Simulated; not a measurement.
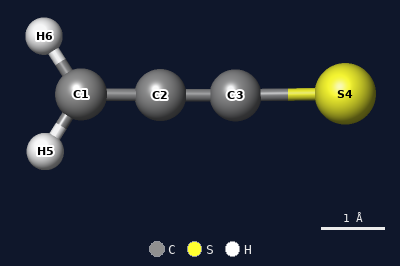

This is the input geometry for a relaxation of C$_{3}$H$_{2}$S (coarse preliminary run). Style: ball-and-stick. Shown face on.

The start comes from a force field.

Level of theory: RKS PBE-D4/def2-SVP.

The input:
```yaml
crystal:
  periodic: [false, false, false]
  atoms:
    - {symbol: C, position_ang: [0.351500, 1.039600, 0.274500]}
    - {symbol: C, position_ang: [-0.047100, -0.134700, -0.035000]}
    - {symbol: C, position_ang: [-0.396500, -1.254800, -0.322300]}
    - {symbol: S, position_ang: [-0.769300, -2.929100, -0.722800]}
    - {symbol: H, position_ang: [0.117500, 1.481100, 1.233800]}
    - {symbol: H, position_ang: [0.785900, 1.733900, -0.474400]}
basis:
  gaussian: {orbitals: def2-SVP}
hamiltonian: {xc: pbe, dispersion: d4}
relax: {f_tol: 0.03, max_steps: 200}
```

Command:
```bash
dft run in.yaml --threads 2 --pin off --events-out ev --progress --plain --max-ram 4352MiB
```

> Where does the relaxation end?

Over 5 geometry steps the energy falls by 20.3 kcal/mol. The largest force component goes from 11 to 0.029 eV/Å. C3 moves most after the best rigid fit: 0.12 Å. By element the largest moves are C 0.12 Å, S 0.07 Å, H 0.04 Å. Among the contacts that change: C3–S4 1.761 → 1.586 Å, C2–C3 1.208 → 1.286 Å, C1–C2 1.278 → 1.332 Å, C1–H5 1.082 → 1.108 Å. Among the angles between lasting bonds that change: C2–C3–S4 175.3° → 179.9°.

The structure at the end:

```xyz
6

C     0.3107    1.0793    0.2607
C    -0.0383   -0.1688   -0.0477
C    -0.3744   -1.3740   -0.3440
S    -0.7872   -2.8607   -0.7096
H     0.1290    1.5098    1.2651
H     0.8023    1.7504   -0.4708
```

After the run, drawn alike:

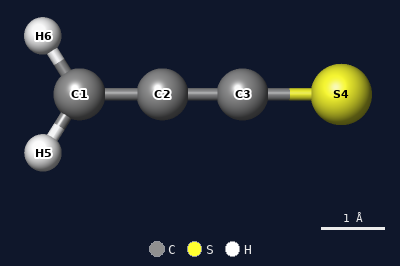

The run behind this (6 atoms in its input) took 6 s of wall time on 2 threads of Arm Neoverse V1. The host was shared, so the time is rough. The program was a development build.
